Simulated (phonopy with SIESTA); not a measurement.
# GeBr₂: zone-centre modes as displacements

A single layer of GeBr₂ with a hexagonal cell, 3.3 Å from its lowest to its highest nuclei, a = 3.947 Å in the plane. Drawn are two of the zone-centre modes. The arrows give direction and relative size of each atom's displacement. Modes computed with LDA in SIESTA and phonopy by finite displacements in a 1 × 1 × 1 supercell (9 × 9 × 1 k-points for the unit cell).

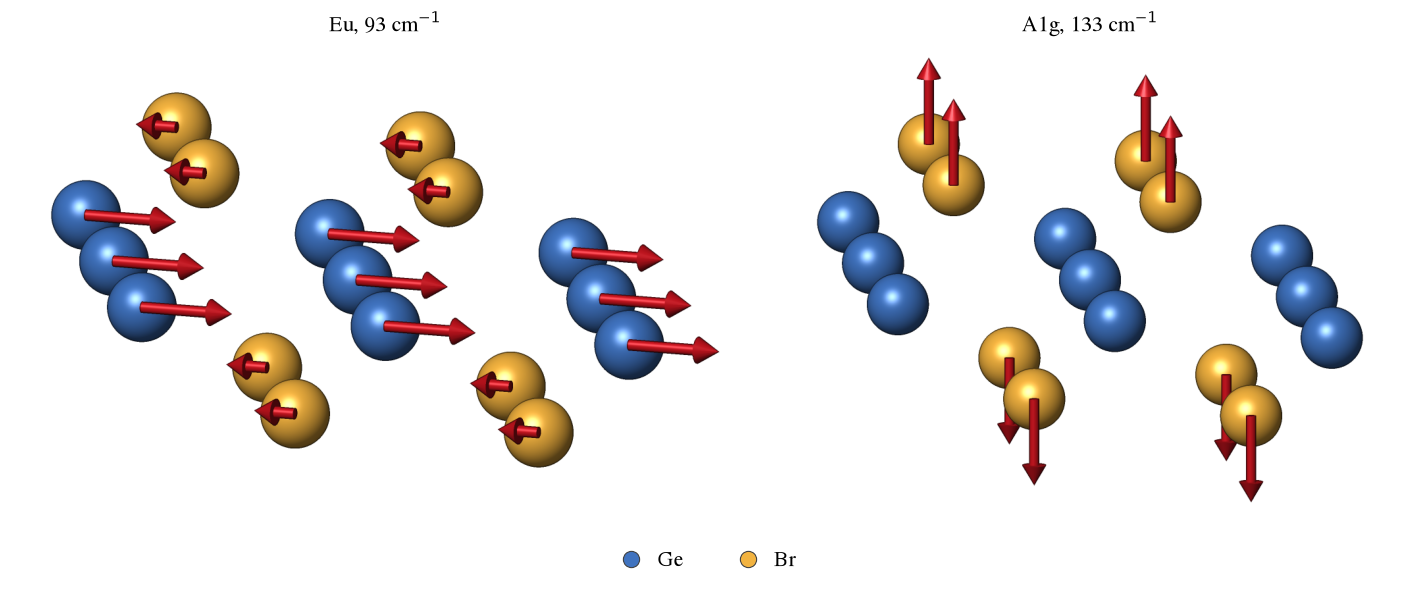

- The Eu mode at 93 cm⁻¹ is twofold, so the motion can also point elsewhere; in it Ge has 69 % of the kinetic energy.
- The A1g mode at 133 cm⁻¹: only Br atoms move.
